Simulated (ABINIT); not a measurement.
## Positron calculation, with input and output: LiBe (part 1 of 2)

LiBe (F-43m, 2 atoms in the cell), computed with Kohn-Sham DFT of a periodic cell, PBE, JTH PAW PBE v2.0, no spin polarisation (ABINIT 10.8.3).

The structure was built on a prototype by a generator; it need not be a known phase. The geometry was changed: volume scaled by 1.04.

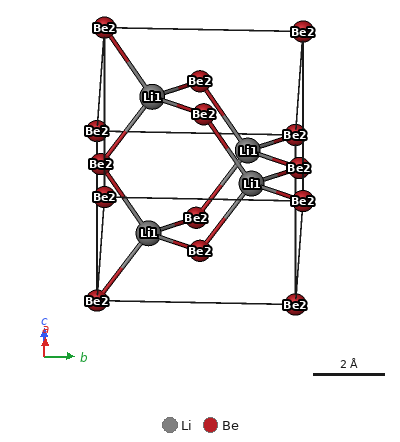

**Figure 1.** The structure (ball-and-stick view of the cell 4 times as large as that of the calculation, set on its symmetry axes, seen at an oblique angle; atoms are numbered from 1 in the order of the input). An atom can appear more than once, as a periodic image.

## The input
```
# Datasets
ndtset 2

# Pseudopotentials
pp_dirpath "./"
pseudos "Li.GGA_PBE-JTH.xml, Be.GGA_PBE-JTH.xml"

# Structure
structure "poscar:POSCAR"
natom 2
chkprim 0
chksymtnons 0
tolsym 1.0e-6

# Plane-wave basis
ecut 16.0
pawecutdg 32.0

# Exchange and correlation
ixc 11

# SCF cycle
nstep 80

# Output
iomode 3
prteig 0
prtebands 0
prtwf 0

# Dataset 1: electrons
kptopt1 1
ngkpt1 6 6 6
nshiftk1 1
shiftk1 0.0 0.0 0.0
nband1 8
occopt1 3
tsmear1 0.00734986
tolvrs1 1.0e-10
prtden1 1

# Dataset 2: positron in the electrons' density
positron2 1
ixcpositron2 11
getden2 1
kptopt2 0
nkpt2 1
kpt2 0.0 0.0 0.0
nband2 1
occopt2 2
occ2 1.0
posocc2 1.0
toldfe2 1.0e-7
nline2 10
nnsclo2 2
optforces2 0
optstress2 0
prtden2 0
```

## File POSCAR
```
LiBe
1.0
    0.0000000000      2.8011324617      2.8011324617
    2.8011324617      0.0000000000      2.8011324617
    2.8011324617      2.8011324617      0.0000000000
Li Be
1 1
Direct
    0.7500000000      0.7500000000      0.7500000000  Li
    0.0000000000      0.0000000000      0.0000000000  Be
```

Hardware: 1 thread of AMD EPYC (Zen 5), 16 GiB of memory available, shared host.

Command:
```bash
abinit run.abi > log 2>&1
```

## Log
```
.Version 10.8.3 of ABINIT
 DATASET    1 : space group F-4 3 m (#216); Bravais cF (face-center cubic)
================================================================================
 Values of the parameters that define the memory need for DATASET  1.
     intxc =       0    ionmov =       0      iscf =      17    lmnmax =       9
     lnmax =       5     mgfft =      30  mpssoang =       2    mqgrid =    3001
     natom =       2  nloc_mem =       2    nspden =       1   nspinor =       1
    nsppol =       1      nsym =      24    n1xccc =       1    ntypat =       2
    occopt =       3   xclevel =       2
       mpw =         917          nfft =       27000          nkpt =          16
 PAW method is used; the additional fine FFT grid is defined by:
   mgfftf=        40    nfftf =     64000
================================================================================
================================================================================

 DATASET    2 : space group F-4 3 m (#216); Bravais cF (face-center cubic)
================================================================================
 Values of the parameters that define the memory need for DATASET  2.
     intxc =       0    ionmov =       0      iscf =      17    lmnmax =       9
     lnmax =       5     mgfft =      30  mpssoang =       2    mqgrid =    3001
     natom =       2  nloc_mem =       2    nspden =       1   nspinor =       1
    nsppol =       1      nsym =      24    n1xccc =       1    ntypat =       2
    occopt =       2   xclevel =       2
       mpw =         447          nfft =       27000          nkpt =           1
 PAW method is used; the additional fine FFT grid is defined by:
   mgfftf=        40    nfftf =     64000
================================================================================
================================================================================

--------------------------------------------------------------------------------
------------- Echo of variables that govern the present computation ------------
--------------------------------------------------------------------------------
 -outvars: echo values of preprocessed input variables --------
            acell      1.0000000000E+00  1.0000000000E+00  1.0000000000E+00 Bohr
              amu      6.94100000E+00  9.01218200E+00
          chkprim           0
      chksymtnons           0
             ecut      1.60000000E+01 Hartree
           getden1          0
           getden2          1
              ixc          11
      ixcpositron1          1
      ixcpositron2         11
           jdtset        1    2
           kptopt1          1
           kptopt2          0
         kptrlatt        6    0    0      0    6    0      0    0    6
          kptrlen1     4.49157610E+01
          kptrlen2     3.00000000E+01
            natom           2
            nband1          8
            nband2          1
           ndtset           2
            ngfft          30      30      30
          ngfftdg          40      40      40
             nkpt1         16
             nkpt2          1
            nline1          4
            nline2         10
           nnsclo1          0
           nnsclo2          2
            nstep          80
             nsym          24
           ntypat           2
           occopt1          3
           occopt2          2
        optforces1          2
        optforces2          0
        optstress1          1
        optstress2          0
        pawecutdg      3.20000000E+01 Hartree
         positron1          0
         positron2          1
           prtden1          1
           prtden2          0
        prtebands           0
           prteig           0
            prtwf           0
            rprim      0.0000000000E+00  5.2933731950E+00  5.2933731950E+00
                       5.2933731950E+00  0.0000000000E+00  5.2933731950E+00
                       5.2933731950E+00  5.2933731950E+00  0.0000000000E+00
           shiftk1     0.00000000E+00  0.00000000E+00  0.00000000E+00
           shiftk2     5.00000000E-01  5.00000000E-01  5.00000000E-01
          spgroup         216
           toldfe1     0.00000000E+00 Hartree
           toldfe2     1.00000000E-07 Hartree
           tolsym      1.00000000E-06
           tolvrs1     1.00000000E-10
           tolvrs2     0.00000000E+00
           tsmear1     7.34986000E-03 Hartree
           tsmear2     1.00000000E-02 Hartree
            typat      1  2
           useylm           1
           xangst      4.2016986925E+00  4.2016986925E+00  4.2016986925E+00
                       0.0000000000E+00  0.0000000000E+00  0.0000000000E+00
            xcart      7.9400597925E+00  7.9400597925E+00  7.9400597925E+00
                       0.0000000000E+00  0.0000000000E+00  0.0000000000E+00
             xred      7.5000000000E-01  7.5000000000E-01  7.5000000000E-01
                       0.0000000000E+00  0.0000000000E+00  0.0000000000E+00
            znucl        3.00000    4.00000

================================================================================

 chkinp: Checking input parameters for consistency, jdtset=   1.

 chkinp: Checking input parameters for consistency, jdtset=   2.

================================================================================
== DATASET  1 ==================================================================

--- !DatasetInfo
iteration_state: {dtset: 1, }
dimensions: {natom: 2, nkpt: 16, mband: 8, nsppol: 1, nspinor: 1, nspden: 1, mpw: 917, }
cutoff_energies: {ecut:  16.0, pawecutdg:  32.0, }
electrons: {nelect:   7.00000000E+00, charge:   0.00000000E+00, occopt:   3.00000000E+00, tsmear:   7.34986000E-03, }
meta: {optdriver: 0, ionmov: 0, optcell: 0, iscf: 17, paral_kgb: 0, }
...

 Exchange-correlation functional for the present dataset will be:
  GGA: Perdew-Burke-Ernzerhof functional - ixc=11
  J.P.Perdew, K.Burke, M.Ernzerhof, PRL 77, 3865 (1996)

 Real(R)+Recip(G) space primitive vectors, cartesian coordinates (Bohr,Bohr^-1):
 R(1)=  0.0000000  5.2933732  5.2933732  G(1)= -0.0944577  0.0944577  0.0944577
 R(2)=  5.2933732  0.0000000  5.2933732  G(2)=  0.0944577 -0.0944577  0.0944577
 R(3)=  5.2933732  5.2933732  0.0000000  G(3)=  0.0944577  0.0944577 -0.0944577
 Unit cell volume ucvol=  2.9663851E+02 bohr^3
 Angles (23,13,12)=  6.00000000E+01  6.00000000E+01  6.00000000E+01 degrees

 Coarse grid specifications (used for wave-functions):

 getcut: wavevector=  0.0000  0.0000  0.0000  ngfft=  30  30  30
         ecut(hartree)=     16.000   => boxcut(ratio)=   2.22808

 getcut : COMMENT -
  Note that boxcut > 2.2 ; recall that boxcut=Gcut(box)/Gcut(sphere) = 2
  is sufficient for exact treatment of convolution.
  Such a large boxcut is a waste : you could raise ecut
  e.g. ecut=   19.857349 Hartrees makes boxcut=2

 Fine grid specifications (used for densities):

 getcut: wavevector=  0.0000  0.0000  0.0000  ngfft=  40  40  40
         ecut(hartree)=     32.000   => boxcut(ratio)=   2.09832

--- Pseudopotential description ------------------------------------------------
- pspini: atom type   1  psp file is ./Li.GGA_PBE-JTH.xml
 Pseudopotential format is: paw10
 basis_size (lnmax)=  5 (lmn_size=  9), orbitals=   0   0   0   1   1
 Spheres core radius: rc_sph= 1.60264751
 Shapefunction is BESSEL type: shapef(r,l)=aa(1,l)*jl(q(1,l)*r)+aa(2,l)*jl(q(2,l)*r)
 Radius for shape functions =  1.30023672
 Compensation charge density is not taken into account in XC energy/potential

- pspini: atom type   2  psp file is ./Be.GGA_PBE-JTH.xml
 Pseudopotential format is: paw10
 basis_size (lnmax)=  4 (lmn_size=  8), orbitals=   0   0   1   1
 Spheres core radius: rc_sph= 1.60727588
 Shapefunction is SIN type: shapef(r)=[sin(pi*r/rshp)/(pi*r/rshp)]**2
 Radius for shape functions =  1.40108027
 Compensation charge density is not taken into account in XC energy/potential

   6.81229029E+01                                ecore*ucvol(ha*bohr**3)
--------------------------------------------------------------------------------

================================================================================

--- !BeginCycle
iteration_state: {dtset: 1, }
solver: {iscf: 17, nstep: 80, nline: 4, wfoptalg: 10, }
tolerances: {tolvrs: 1.00E-10, }
...

     iter   Etot(hartree)      deltaE(h)  residm     nres2
 ETOT  1  -21.947356157909    -2.195E+01 2.191E+01 3.630E-01
 ETOT  2  -22.189322718669    -2.420E-01 2.122E-03 1.246E-01
 ETOT  3  -22.189155600942     1.671E-04 1.146E-03 4.766E-02
 ETOT  4  -22.189050277579     1.053E-04 6.009E-04 7.437E-04
 ETOT  5  -22.189048071092     2.206E-06 8.970E-05 2.486E-05
 ETOT  6  -22.189047982869     8.822E-08 5.674E-05 2.862E-06
 ETOT  7  -22.189047992626    -9.757E-09 4.530E-05 6.588E-07
 ETOT  8  -22.189047992980    -3.540E-10 1.992E-05 1.018E-08
 ETOT  9  -22.189047992867     1.138E-10 2.565E-05 6.154E-10
 ETOT 10  -22.189047992878    -1.103E-11 1.064E-05 1.816E-11

 At SCF step   10       nres2   =  1.82E-11 < tolvrs=  1.00E-10 =>converged.

 Cartesian components of stress tensor (hartree/bohr^3)
  sigma(1 1)=  4.16353724E-05  sigma(3 2)=  0.00000000E+00
  sigma(2 2)=  4.16353724E-05  sigma(3 1)=  0.00000000E+00
  sigma(3 3)=  4.16353724E-05  sigma(2 1)=  0.00000000E+00

--- !ResultsGS
iteration_state: {dtset: 1, }
comment   : Summary of ground state results
lattice_vectors:
- [  0.0000000,   5.2933732,   5.2933732, ]
- [  5.2933732,   0.0000000,   5.2933732, ]
- [  5.2933732,   5.2933732,   0.0000000, ]
lattice_lengths: [   7.48596,    7.48596,    7.48596, ]
lattice_angles: [ 60.000,  60.000,  60.000, ] # degrees, (23, 13, 12)
lattice_volume:   2.9663851E+02
convergence: {deltae: -1.103E-11, res2:  1.816E-11, residm:  1.064E-05, diffor: null, }
etotal    :  -2.21890480E+01
entropy   :   0.00000000E+00
fermie    :  -4.38791390E-03
cartesian_stress_tensor: # hartree/bohr^3
- [  4.16353724E-05,   0.00000000E+00,   0.00000000E+00, ]
- [  0.00000000E+00,   4.16353724E-05,   0.00000000E+00, ]
- [  0.00000000E+00,   0.00000000E+00,   4.16353724E-05, ]
pressure_GPa:  -1.2250E+00
xred      :
- [  7.5000E-01,   7.5000E-01,   7.5000E-01, Li]
- [  0.0000E+00,   0.0000E+00,   0.0000E+00, Be]
cartesian_forces: # hartree/bohr
- [  4.56520963E-46,   5.08682295E-29,  -4.56520963E-46, ]
- [ -4.56520963E-46,  -5.08682295E-29,   4.56520963E-46, ]
force_length_stats: {min:   5.08682295E-29, max:   5.08682295E-29, mean:   5.08682295E-29, }
...

 Integrated electronic density in atomic spheres:
 ------------------------------------------------
 Atom  Sphere_radius  Integrated_density
    1        1.60265          2.07303174
    2        1.60728          2.41925798

================================================================================
```
